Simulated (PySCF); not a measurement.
**C5H10FPS: a tour of settings**

Aim: see how C5H10FPS (`C[C@@H]1[C@H](F)C[P@@]1(C)=S`) answers to the choice of functional, basis, grid and SCF options, and what happens with inputs that are wrong on purpose.

Computed with PySCF 2.14.0, with density-fitted response routines of our own, on a single molecule, in the gas phase or a continuum. Atoms are numbered from 0 throughout.

### Step 1. The molecule as given

18 atoms, charge 0, multiplicity 1; geometry from: GFN2-xTB.

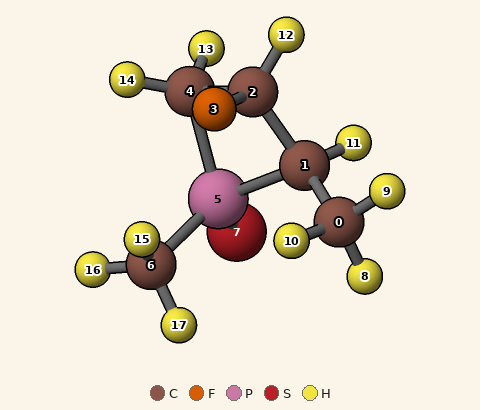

The starting geometry (carbon brown, fluorine orange, phosphorus pink, sulfur red, hydrogen yellow), atoms numbered; sticks join atoms by distance.

### Step 2. Nuclear shieldings: PBE0/pcSseg-1

Job settings and geometry (Å):

```
{"job": {"kind": "nmr", "xc": "PBE0", "basis": "pcSseg-1"}, "charge": 0, "multiplicity": 1}
C     -0.837997    -1.600334     0.918996
C     -0.435490    -0.140787     0.958756
C     -1.234107     0.850087     0.087670
F     -1.746423     0.222614    -1.024505
C     -0.077771     1.772132    -0.321936
P      1.160677     0.452793     0.156985
C      1.413778    -0.558571    -1.348406
S      2.737216     0.863246     1.198301
H     -0.093503    -2.203215     1.435420
H     -1.799385    -1.736922     1.411450
H     -0.926365    -1.950241    -0.106535
H     -0.427798     0.227012     1.990676
H     -2.084171     1.334862     0.578687
H      0.000976     2.644833     0.325479
H     -0.107875     2.090681    -1.361967
H      0.481423    -0.689745    -1.892338
H      2.148215    -0.048136    -1.971575
H      1.819841    -1.523992    -1.046813
```

Method: GIAO PBE0/pcSseg-1 NMR shielding, non-relativistic, gas phase.

On the command line:

```
$ OMP_NUM_THREADS=1 python probes_run.py task.json out
```

One launch serves the whole session: the jobs run in the order shown.

What it wrote:

```text
coarse grid: 15968 points
cycle   1  E = -1035.1473467732  dE =  1.040e+00  |g| = 6.245e-01  |ddm| = 3.900e+00
cycle   2  E = -1035.0820427025  dE =  6.530e-02  |g| = 8.552e-01  |ddm| = 1.777e+00
cycle   3  E = -1035.2312967759  dE = -1.493e-01  |g| = 1.326e-01  |ddm| = 1.212e+00
cycle   4  E = -1035.2355064226  dE = -4.210e-03  |g| = 3.896e-02  |ddm| = 2.212e-01
cycle   5  E = -1035.2358964219  dE = -3.900e-04  |g| = 1.140e-02  |ddm| = 6.460e-02
cycle   6  E = -1035.2359279062  dE = -3.148e-05  |g| = 2.926e-03  |ddm| = 1.915e-02
cycle   7  E = -1035.2359292350  dE = -1.329e-06  |g| = 9.004e-04  |ddm| = 3.803e-03
final grid: 145040 points
cycle   8  E = -1035.2937705187  dE = -3.974e-05  |g| = 1.034e-02  |ddm| = 3.451e-02
cycle   9  E = -1035.2937462465  dE =  2.427e-05  |g| = 1.439e-02  |ddm| = 2.362e-02
cycle  10  E = -1035.2937960953  dE = -4.985e-05  |g| = 1.668e-03  |ddm| = 1.627e-02
cycle  11  E = -1035.2937967699  dE = -6.745e-07  |g| = 2.817e-04  |ddm| = 2.703e-03
cycle  12  E = -1035.2937967878  dE = -1.791e-08  |g| = 8.724e-05  |ddm| = 4.911e-04
cycle  13  E = -1035.2937967892  dE = -1.447e-09  |g| = 3.390e-05  |ddm| = 1.487e-04
cycle  14  E = -1035.2937967895  dE = -3.010e-10  |g| = 7.009e-06  |ddm| = 5.708e-05
converged SCF energy = -1035.2937967895

GIAO shielding tensors (ppm)
atom      isotropic    diamagn.    paramagn.     s11        s22        s33       span
  0 C      177.363     245.101     -67.739    168.304    175.188    188.596     20.292
  1 C      126.101     257.337    -131.236    102.328    119.716    156.259     53.931
  2 C       96.825     245.345    -148.520     62.719     79.359    148.398     85.679
  3 F      393.352     476.127     -82.776    363.952    387.870    428.233     64.280
  4 C      136.633     257.768    -121.135    115.325    129.798    164.775     49.450
  5 P      278.139     962.593    -684.454    166.227    248.395    419.795    253.568
  6 C      163.070     254.309     -91.239    142.888    157.845    188.477     45.589
  7 S      658.907    1057.337    -398.430    592.456    660.567    723.698    131.243
  8 H       30.412      29.261       1.151     25.720     28.718     36.798     11.078
  9 H       30.477      28.507       1.970     25.517     27.126     38.788     13.271
 10 H       30.279      30.266       0.012     26.255     30.200     34.381      8.126
 11 H       28.971      33.276      -4.305     26.465     29.198     31.250      4.784
 12 H       26.452      30.671      -4.219     22.018     26.354     30.985      8.967
 13 H       29.126      31.515      -2.389     26.023     27.977     33.380      7.357
 14 H       29.009      30.935      -1.926     26.075     26.646     34.306      8.232
 15 H       29.820      31.687      -1.867     24.835     29.307     35.317     10.482
 16 H       29.900      28.766       1.134     26.309     27.781     35.610      9.302
 17 H       30.005      29.885       0.119     26.956     27.759     35.299      8.343
```

Run time: 34 s. Hardware: 1 thread of Arm Neoverse V1, shared host; peak memory 0.96 GiB.

The references, computed at this level on geometries of the same kind, shield at (ppm): ¹H TMS 31.72, ¹³C TMS 186.9, ¹⁹F CFCl3 170.9, ³¹P H3PO4 318.4, ³³S CS2 504. Their shielding less the atom's gives the shift. The references are single molecules in the gas phase, so shifts against H2O, NH3, PH3, H3PO4 or CFCl3 are not on the usual liquid scales and can be off by tens of ppm. Atoms listed in one row are averaged.

```
        atoms                                        environment  σ (ppm)  δ (ppm)  δ scaled to CDCl3
           C2                                 sp3 CH bonded to F     96.8     90.1               86.0
           C1                                 sp3 CH bonded to P    126.1     60.8               57.4
           C4                                sp3 CH2 bonded to P    136.6     50.3               47.2
           C6                          methyl carbon bonded to P    163.1     23.9               21.4
           C0                                      methyl carbon    177.4      9.6                7.4
          H12                  hydrogen on an sp3 CH bonded to F    26.45     5.26               5.07
          H11                  hydrogen on an sp3 CH bonded to P    28.97     2.75               2.69
          H14                 hydrogen on an sp3 CH2 bonded to P    29.01     2.71               2.66
          H13                 hydrogen on an sp3 CH2 bonded to P    29.13     2.59               2.55
H15, H16, H17            hydrogen on a methyl carbon bonded to P    29.91     1.81               1.81
  H8, H9, H10                        hydrogen on a methyl carbon    30.39     1.33               1.36
           F3                          fluorine on an sp3 carbon    393.4   -222.4                  –
           P5  phosphorus bonded to 3 C, S, in a 4-membered ring    278.1     40.2                  –
           S7                                 sulfur bonded to P      659     -155                  –
```

The scaled column applies a straight-line fit of computed shieldings to shifts measured in CDCl3, with any fitted terms for Cl, Br or S neighbours, and one for carbons that bear F (root-mean-square error 0.16 ppm for H, 1.9 ppm for C).

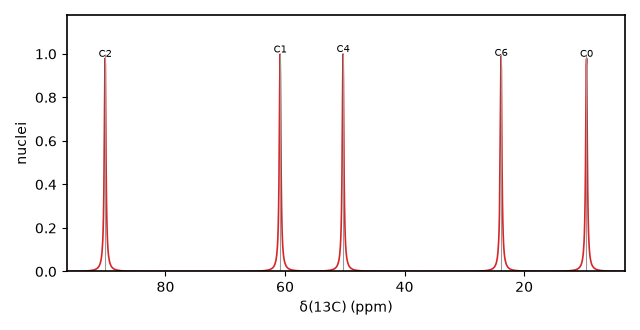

¹³C lines at the computed shifts, without couplings. Lines are broadened to a width of 0.32 ppm (Lorentzian).

The run also stored atomic charges by several schemes (e):

```
atoms  Mulliken    IAO  Hirshfeld  ESP fit
   C0     -0.18  -0.42      -0.12    -0.44
   C1     -0.49  -0.33      -0.07     0.17
   C2      0.21   0.18       0.06     0.11
   F3     -0.33  -0.33      -0.10    -0.23
   C4     -0.33  -0.51      -0.12    -0.28
   P5      0.40   1.04       0.34     0.24
   C6     -0.41  -0.65      -0.15    -0.55
   S7     -0.36  -0.59      -0.33    -0.38
```

Mulliken charges:

C0 -0.18; C1 -0.49; C2 0.21; F3 -0.33; C4 -0.33; P5 0.40; C6 -0.41; S7 -0.36; H8 0.13; H9 0.13; H10 0.12; H11 0.16; H12 0.12; H13 0.17; H14 0.16; H15 0.15; H16 0.17; H17 0.17

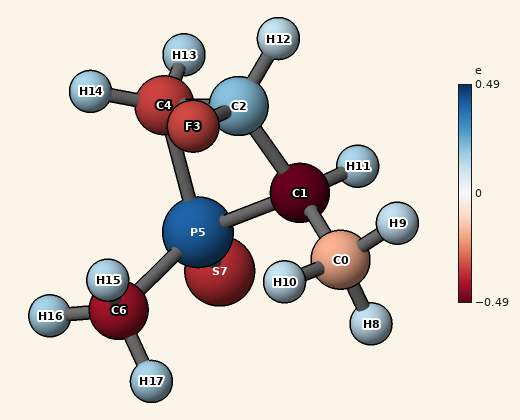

Mulliken charges, as colours on the atoms.

Mayer bond orders: C0–C1 1.03, C1–C2 0.94, C2–F3 0.88, C2–C4 0.99, C4–P5 0.86, P5–C6 0.95, P5–S7 1.76, P5–C1 0.81.

Ring of atoms C1, C2, C4, P5: NICS(0) -1.1, NICS(1) -1.7, NICS(1)zz 2.9 ppm (means of both faces).

### Step 3. Excited states and response: PBE0/def2-SVPD

The job, as its differences from that of step 2:

```diff
@@ -1,2 +1,2 @@
-{"job": {"kind": "nmr", "xc": "PBE0", "basis": "pcSseg-1"}, "charge": 0, "multiplicity": 1}
+{"job": {"kind": "uv", "xc": "PBE0", "basis": "def2-SVPD", "nstates": 6, "ntriplets": 2}, "charge": 0, "multiplicity": 1}
 C     -0.837997    -1.600334     0.918996
```

Level: TDDFT PBE0/def2-SVPD, vertical, gas phase, core orbitals frozen in the response.

What it wrote:

```text
coarse grid: 15968 points
cycle   1  E = -1034.7416252778  dE =  9.691e-01  |g| = 5.806e-01  |ddm| = 6.862e+00
cycle   2  E = -1034.6832489472  dE =  5.838e-02  |g| = 7.859e-01  |ddm| = 2.170e+00
cycle   3  E = -1034.8196595187  dE = -1.364e-01  |g| = 1.251e-01  |ddm| = 1.320e+00
cycle   4  E = -1034.8235351884  dE = -3.876e-03  |g| = 3.389e-02  |ddm| = 2.968e-01
cycle   5  E = -1034.8238246317  dE = -2.894e-04  |g| = 1.116e-02  |ddm| = 7.744e-02
cycle   6  E = -1034.8238559672  dE = -3.134e-05  |g| = 2.560e-03  |ddm| = 2.385e-02
cycle   7  E = -1034.8238573652  dE = -1.398e-06  |g| = 7.576e-04  |ddm| = 5.324e-03
final grid: 145040 points
cycle   8  E = -1034.9389820459  dE = -4.003e-05  |g| = 1.019e-02  |ddm| = 1.541e-01
cycle   9  E = -1034.9389572094  dE =  2.484e-05  |g| = 1.416e-02  |ddm| = 3.731e-02
cycle  10  E = -1034.9390079165  dE = -5.071e-05  |g| = 1.626e-03  |ddm| = 2.210e-02
cycle  11  E = -1034.9390085812  dE = -6.647e-07  |g| = 2.693e-04  |ddm| = 3.713e-03
cycle  12  E = -1034.9390086003  dE = -1.909e-08  |g| = 8.769e-05  |ddm| = 9.009e-04
cycle  13  E = -1034.9390086022  dE = -1.876e-09  |g| = 3.110e-05  |ddm| = 2.492e-04
cycle  14  E = -1034.9390086025  dE = -2.524e-10  |g| = 7.818e-06  |ddm| = 6.655e-05
converged SCF energy = -1034.9390086025

Static polarisability (au): isotropic 105.422, principal 95.474 97.520 123.273

Singlet excitations
state   eV       nm        f      main configurations
  1   5.5842    222.0   0.00201   H->L+1 0.75, H->L+2 0.09, H->L 0.08
  2   5.7355    216.2   0.00098   H->L 0.64, H->L+1 0.09
  3   5.8128    213.3   0.00159   H-1->L 0.68, H-1->L+2 0.12, H-1->L+1 0.10
  4   5.9567    208.1   0.05174   H->L+2 0.34, H-1->L+1 0.32, H-1->L 0.15
  5   6.0321    205.5   0.06434   H-1->L+2 0.46, H->L+2 0.27, H-1->L 0.11
  6   6.1178    202.7   0.07930   H-1->L+1 0.26, H-1->L+2 0.25, H->L 0.15

Triplet excitations (Tamm-Dancoff, eV): 5.1255 5.3052
```

Wall time 54 s (1 thread of Arm Neoverse V1, shared host); peak memory 1.1 GiB.

The orbitals next to the gap, with their largest atomic shares:

```
orbital     eV                      atoms
 HOMO−3  -9.43  C1 20 %, C4 17 %, C2 11 %
 HOMO−2  -9.03  S7 24 %, P5 16 %, C2 13 %
 HOMO−1  -6.62   S7 70 %, P5 15 %, C4 7 %
   HOMO  -6.56   S7 73 %, P5 14 %, C6 5 %
   LUMO   0.23  C0 10 %, C2 10 %, S7 10 %
 LUMO+1   0.50  P5 25 %, S7 22 %, C1 10 %
 LUMO+2   0.62  S7 26 %, P5 14 %, C6 13 %
```

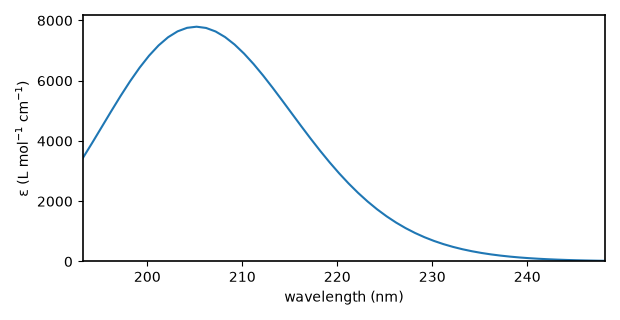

Absorption spectrum: each of the 6 states is a Gaussian band of 0.4 eV half-width at 1/e. Beyond the last state computed it falls off for lack of states.

Ground-state properties from the same run:

```
           property  computed
  dipole moment (D)      3.42
polarisability (Å³)     15.62
 HOMO–LUMO gap (eV)      6.79
      −ε(HOMO) (eV)      6.56
```

### Step 4. Spin-spin couplings: BLYP/6-31G*

The job, as its differences from that of step 3:

```diff
@@ -1,2 +1,2 @@
-{"job": {"kind": "uv", "xc": "PBE0", "basis": "def2-SVPD", "nstates": 6, "ntriplets": 2}, "charge": 0, "multiplicity": 1}
+{"job": {"kind": "j", "xc": "BLYP", "basis": "6-31G*", "scf": {"conv": 0.01, "max_cycle": 81}}, "charge": 0, "multiplicity": 1}
 C     -0.837997    -1.600334     0.918996
```

Method: BLYP/6-31G* indirect spin-spin coupling, non-relativistic, gas phase.

What it wrote:

```text
final grid: 145040 points
cycle   1  E = -1035.5906479059  dE =  8.637e-01  |g| = 8.101e-01  |ddm| = 4.088e+00
cycle   2  E = -1035.3549420834  dE =  2.357e-01  |g| = 1.299e+00  |ddm| = 2.602e+00
cycle   3  E = -1035.7357389943  dE = -3.808e-01  |g| = 2.413e-01  |ddm| = 1.887e+00
cycle   4  E = -1035.7506750237  dE = -1.494e-02  |g| = 6.187e-02  |ddm| = 4.411e-01
cycle   5  E = -1035.7515988961  dE = -9.239e-04  |g| = 2.688e-02  |ddm| = 1.328e-01
converged SCF energy = -1035.7515988961

Indirect spin-spin couplings (Hz)
  i      j    bonds     total        FC       PSO       DSO        SD
  0 C    1 C    1     46.832    47.160    -0.588     0.261         -
  0 C    2 C    2     -1.086    -1.082    -0.045     0.041         -
  0 C    3 F    3      7.388     8.289    -1.180     0.148     0.131
  0 C    4 C    3      3.667     3.711     0.015    -0.060         -
  0 C    5 P    2     -1.278    -1.208    -0.156     0.046     0.040
  0 C    6 C    3      0.426     0.404    -0.008     0.031         -
  0 C    7 S    3      0.010    -0.003     0.026    -0.012         -
  0 C    8 H    1    144.765   143.048     0.916     0.802         -
  0 C    9 H    1    143.636   141.918     0.921     0.797         -
  0 C   10 H    1    147.301   145.645     0.775     0.882         -
  0 C   11 H    2     -3.352    -3.400     0.084    -0.036         -
  0 C   12 H    3      0.025     0.026     0.145    -0.146         -
  0 C   13 H    4     -0.687    -0.557     0.196    -0.326         -
  0 C   14 H    4      3.191     3.313     0.190    -0.312         -
  0 C   15 H    4      0.468     0.374    -0.098     0.192         -
  0 C   16 H    4      0.448     0.543     0.166    -0.261         -
  0 C   17 H    4      0.193     0.084    -0.077     0.186         -
  1 C    2 C    1     46.687    46.675    -0.337     0.348         -
  1 C    3 F    2     23.250    19.500     1.892     0.164     1.694
  1 C    4 C    2      9.254     9.416    -0.253     0.090         -
  1 C    5 P    1     56.037    50.595     1.345     0.360     3.736
  1 C    6 C    2      3.038     3.043    -0.024     0.019         -
  1 C    7 S    2      0.311     0.205     0.115    -0.009         -
  1 C    8 H    2     -2.668    -2.750     0.006     0.076         -
  1 C    9 H    2     -2.321    -2.420     0.051     0.047         -
  1 C   10 H    2     -3.571    -3.637    -0.037     0.103         -
  1 C   11 H    1    154.468   152.690     0.437     1.340         -
  1 C   12 H    2      3.147     3.064     0.041     0.041         -
  1 C   13 H    3      0.032     0.090    -0.034    -0.025         -
  1 C   14 H    3      7.189     7.382     0.150    -0.342         -
  1 C   15 H    3     -0.290    -0.378    -0.103     0.191         -
  1 C   16 H    3      4.293     4.509     0.143    -0.359         -
  1 C   17 H    3      0.535     0.551    -0.047     0.031         -
  2 C    3 F    1   -242.679  -276.907    18.091     1.114    15.023
  2 C    4 C    1     45.015    45.061    -0.366     0.319         -
  2 C    5 P    2      7.585     8.615    -0.826     0.168    -0.373
  2 C    6 C    3     -0.617    -0.600    -0.021     0.005         -
  2 C    7 S    3     -0.096     0.232    -0.309    -0.019         -
  2 C    8 H    3      8.216     8.305     0.216    -0.305         -
  2 C    9 H    3      1.890     1.862    -0.062     0.091         -
  2 C   10 H    3      1.985     1.899    -0.033     0.119         -
  2 C   11 H    2      1.388     1.121     0.028     0.239         -
  2 C   12 H    1    170.692   169.910    -0.618     1.399         -
  2 C   13 H    2      1.150     0.975     0.043     0.131         -
  2 C   14 H    2     -3.362    -3.519     0.095     0.062         -
  2 C   16 H    4     -0.317    -0.188     0.100    -0.229         -
  2 C   17 H    4     -0.294    -0.172     0.099    -0.221         -
  3 F    4 C    2     23.040    21.314     0.492     0.115     1.119
  3 F    5 P    3     -5.205    -5.406     0.252     0.044    -0.096
  3 F    6 C    4      5.260     5.581    -0.572     0.144     0.106
  3 F    7 S    4      0.322     0.510    -0.199    -0.090     0.102
  3 F    8 H    4      3.963     4.589     0.555    -1.096    -0.087
  3 F   10 H    4      2.660     2.666    -1.459     1.596    -0.142
  3 F   11 H    3     18.083    19.792     0.002    -1.560    -0.151
  3 F   12 H    2     53.725    51.343     6.047    -0.459    -3.206
  3 F   13 H    3     25.086    26.607     0.203    -1.544    -0.180
  3 F   14 H    3     19.726    19.278     0.042     0.705    -0.299
  3 F   15 H    5      2.298     1.844    -1.831     2.027     0.258
  3 F   16 H    5      0.241     0.569     0.136    -0.457    -0.007
  4 C    5 P    1     46.207    41.164     1.030     0.325     3.687
  4 C    6 C    2      3.233     3.303    -0.084     0.014         -
  4 C    7 S    2      0.408     0.296     0.123    -0.012         -
  4 C    8 H    4     -0.415    -0.301     0.206    -0.320         -
  4 C   10 H    4     -0.386    -0.314     0.096    -0.167         -
  4 C   11 H    3     -0.201    -0.198    -0.018     0.016         -
  4 C   12 H    2      2.939     2.903     0.077    -0.040         -
  4 C   13 H    1    153.607   151.906     0.602     1.099         -
  4 C   14 H    1    157.794   156.190     0.482     1.122         -
  4 C   15 H    3     -0.095    -0.201    -0.099     0.205         -
  4 C   16 H    3      0.730     0.768    -0.039     0.001         -
  4 C   17 H    3      5.418     5.646     0.148    -0.376         -
  5 P    6 C    1     27.091    27.164    -4.037     0.289     3.675
  5 P    7 S    1   -109.276   -82.867   -27.144     0.050     0.685
  5 P    8 H    3     11.395    11.439    -0.222     0.195    -0.017
  5 P    9 H    3     38.633    38.530     0.296    -0.416     0.223
  5 P   10 H    3      3.602     3.518     0.023     0.179    -0.118
  5 P   11 H    2     -7.554    -8.330     0.386     0.260     0.130
  5 P   12 H    3     51.359    52.097    -0.022    -0.479    -0.237
  5 P   13 H    2     -6.302    -7.068     0.381     0.113     0.271
  5 P   14 H    2     -5.218    -6.032     0.386     0.010     0.418
  5 P   15 H    2     -3.039    -2.682    -0.654     0.131     0.165
  5 P   16 H    2     -7.334    -7.199    -0.564     0.146     0.284
  5 P   17 H    2     -7.591    -7.554    -0.495     0.152     0.307
  6 C    7 S    2     -0.999    -0.376    -0.611    -0.013         -
  6 C    9 H    4     -0.232    -0.161     0.161    -0.232         -
  6 C   10 H    4      0.440     0.236    -0.146     0.351         -
  6 C   11 H    3      1.943     2.159     0.184    -0.400         -
  6 C   12 H    4      2.488     2.626     0.236    -0.374         -
  6 C   13 H    3      2.639     2.849     0.174    -0.384         -
  6 C   14 H    3      1.130     1.024    -0.051     0.158         -
  6 C   15 H    1    153.278   151.488     0.864     0.926         -
  6 C   16 H    1    148.128   146.312     0.957     0.859         -
  6 C   17 H    1    147.368   145.546     0.949     0.873         -
  7 S   11 H    3      0.202     0.072     0.114     0.016         -
  7 S   12 H    4      0.169     0.325    -0.075    -0.082         -
  7 S   13 H    3      0.142     0.037     0.101     0.004         -
  7 S   14 H    3      0.070     0.090     0.063    -0.084         -
  7 S   15 H    3      0.582     0.953    -0.243    -0.128         -
  7 S   16 H    3      0.147     0.141     0.019    -0.014         -
  7 S   17 H    3      0.106     0.101     0.026    -0.020         -
  8 H    9 H    2    -14.945   -14.025     1.373    -2.293         -
  8 H   10 H    2    -13.543   -12.714     1.234    -2.063         -
  8 H   11 H    3      2.775     2.790     0.032    -0.047         -
  8 H   12 H    4     -1.066    -0.552     0.954    -1.468         -
  8 H   13 H    5     -0.541    -0.015     0.721    -1.247         -
  8 H   14 H    5     -0.583     0.007     0.809    -1.400         -
  8 H   16 H    5     -0.390     0.038     0.521    -0.949         -
  8 H   17 H    5      0.593     0.101    -0.645     1.138         -
  9 H   10 H    2    -14.135   -13.287     1.182    -2.031         -
  9 H   11 H    3      4.971     4.958    -0.118     0.131         -
  9 H   13 H    5     -0.413    -0.038     0.683    -1.059         -
  9 H   14 H    5     -0.482     0.002     0.837    -1.321         -
  9 H   15 H    5     -0.163     0.043     0.398    -0.603         -
  9 H   16 H    5     -0.643    -0.078     0.793    -1.358         -
  9 H   17 H    5     -0.248     0.036     0.510    -0.794         -
 10 H   11 H    3     12.154    13.034     1.477    -2.357         -
 10 H   12 H    4     -0.559    -0.142     0.685    -1.102         -
 10 H   13 H    5     -0.337     0.235     0.842    -1.414         -
 10 H   14 H    5     -0.454    -0.182     0.429    -0.701         -
 10 H   15 H    5      1.142     0.063    -1.423     2.502         -
 10 H   16 H    5     -0.177     0.070     0.423    -0.671         -
 10 H   17 H    5      0.744     0.145    -0.835     1.434         -
 11 H   12 H    3      6.072     5.762    -0.400     0.710         -
 11 H   13 H    4      1.960     1.687    -0.313     0.587         -
 11 H   14 H    4     -1.370    -0.618     1.119    -1.870         -
 11 H   15 H    4     -0.594     0.062     0.802    -1.458         -
 11 H   16 H    4      0.534     1.505     0.835    -1.806         -
 11 H   17 H    4     -0.816    -0.239     0.543    -1.120         -
 12 H   13 H    3      5.998     5.809    -0.286     0.475         -
 12 H   14 H    3     -0.324     0.179     0.776    -1.279         -
 12 H   15 H    5     -0.609    -0.181     0.822    -1.250         -
 12 H   16 H    5     -0.740    -0.096     0.864    -1.508         -
 12 H   17 H    5     -0.727    -0.081     0.886    -1.531         -
 13 H   14 H    2    -15.697   -15.212     1.240    -1.725         -
 13 H   16 H    4     -0.734    -0.204     0.479    -1.009         -
 13 H   17 H    4      1.334     2.297     0.852    -1.815         -
 14 H   15 H    4      0.852     0.318    -0.755     1.289         -
 14 H   16 H    4      0.395     0.082    -0.454     0.768         -
 14 H   17 H    4     -0.352     0.222     0.670    -1.244         -
 15 H   16 H    2    -13.657   -12.995     1.357    -2.019         -
 15 H   17 H    2    -13.453   -12.805     1.336    -1.984         -
 16 H   17 H    2    -15.386   -14.866     1.501    -2.021         -
```

Wall time 24 s (1 thread of Arm Neoverse V1, shared host); peak memory 0.52 GiB.

It converged, yet the result is unsound: the SCF threshold of 0.01 Eh is far too loose. Its HOMO lies at -5.05 eV, against -6.54 eV in step 2 (PBE0/pcSseg-1), a different level, so the two don't compare directly.

[end of part 1 of 2]
